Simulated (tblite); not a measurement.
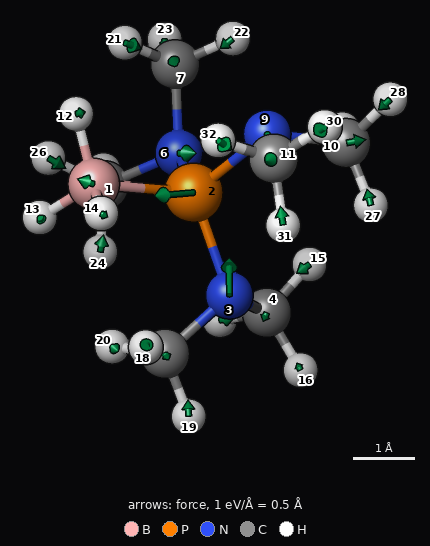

Starting geometry of C6H21BN3P with the computed forces as green arrows. Style: ball-and-stick. Shown from a free direction.

Method: tblite 0.8.0, GFN2-xTB geometry optimisation, gas phase. 

**What follows when this structure is relaxed?**

It isn't relaxed: the largest force vector, on the P atom, is 1.96 eV/Å. The final displacements follow the starting forces only in part (cosine between the two patterns 0.30). An H atom moves most after the best rigid fit: 1.08 Å. Largest moves by element: H 1.08 Å, N 0.74 Å, C 0.32 Å, P 0.26 Å, B 0.23 Å. Some distances before and after: N–P 1.794 → 1.692 Å, N–P 1.770 → 1.692 Å, N–P 1.779 → 1.709 Å, C–N 1.479 → 1.446 Å. Among the angles between lasting bonds that change: P–N–C 109.8° → 124.0°, N–P–N 111.3° → 98.5°, N–P–N 109.5° → 98.4°. After 124 geometry steps the energy has fallen by 23.9 kcal/mol. The run took 1.7 s on 1 thread of Arm Neoverse V1, with other jobs on the host.
